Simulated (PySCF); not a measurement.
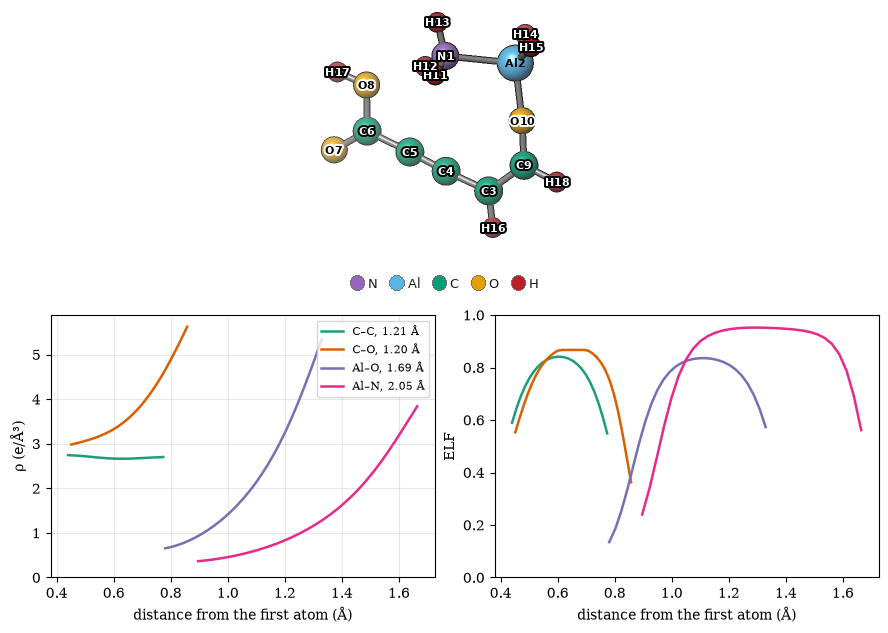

The picture shows: C5H8AlNO3. Total electron density and ELF along straight lines between neighbouring atoms. The curves leave out the atomic cores. The structure is drawn too.

Geometry: GFN2-xTB.

Method: PBE0/pcSseg-1, SCF density, gas phase, non-relativistic in PySCF.

Input

```
{"job": {"kind": "nmr", "xc": "PBE0", "basis": "pcSseg-1"}, "charge": 0, "multiplicity": 1}
N      1.277379     1.309487    -0.208225
Al     2.310668    -0.457962    -0.166462
C     -0.951650    -1.996620     1.264505
C     -1.492801    -0.893402     0.610863
C     -1.898206     0.089652     0.027048
C     -2.435051     1.200267    -0.672106
O     -3.598460     1.474977    -0.806875
O     -1.445277     1.979934    -1.210232
C      0.376318    -2.242378     1.262325
O      1.272336    -1.491064     0.671302
H      1.095717     1.597508     0.753297
H      0.373199     1.297701    -0.692032
H      1.846880     2.032088    -0.640440
H      2.470636    -0.791440    -1.666063
H      3.518622    -0.018594     0.700740
H     -1.630680    -2.665565     1.768951
H     -1.856665     2.701724    -1.709544
H      0.758277    -3.119995     1.781326
```

Launched as:

```sh
OMP_NUM_THREADS=1 python probes_run.py task.json out
```

What can be read from the curves?

Answer. C–C (1.21 Å): ρ at the midpoint is about 2.7 e/Å³; the ELF peaks at about 0.85 between the atoms: a short, multiple covalent bond.
C–O (1.20 Å): ρ at the midpoint is about 3.3 e/Å³; the ELF peaks at about 0.85 between the atoms; a short, multiple covalent bond.
Al–O (1.69 Å): ρ at the midpoint is about 0.77 e/Å³; the ELF peaks at about 0.85 in the valence shell of O, 0.6 Å from its nucleus, and is about 0.35 at the midpoint.
Al–N (2.05 Å): the density is about 0.49 e/Å³ at the midpoint; the ELF peaks at about 0.95 in the valence shell of N, 0.8 Å from its nucleus, and is about 0.75 at the midpoint.

Cost: the PBE0/pcSseg-1 NMR shielding run behind this (18 atoms in its input) needed 1.8 min (wall time) on one thread of Arm Neoverse N1, with a peak memory of 1 GiB. The host was shared with other jobs, which can slow a run.
